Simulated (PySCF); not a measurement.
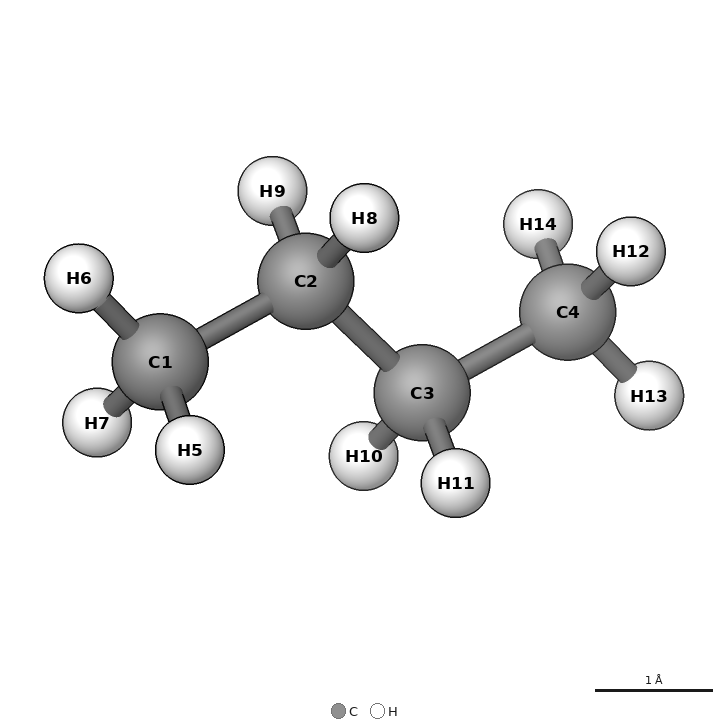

Numbered structure. The computed structure is the end point of a PBE0-D3(BJ)/def2-SVP optimisation. No frequency run is at hand to confirm it as a minimum.

Q: What is the geometry at C1?

A: C1 has 4 neighbours (C2 at 1.52, H5 at 1.10, H6 at 1.10, H7 at 1.10 Å); the arrangement is tetrahedral.

Q: How are the neighbours of atom 2 arranged?

A: C2 has 4 neighbours (C1 at 1.52, C3 at 1.52, H8 at 1.10, H9 at 1.10 Å); the arrangement is tetrahedral.

Q: What is the dihedral angle C1–C2–C3–C4?

A: 180° in size, that is anti.

Run time: the PBE0-D3(BJ)/def2-SVP geometry optimisation behind this (14 atoms in its input) took 14 s of wall time on one thread (processor not recorded).
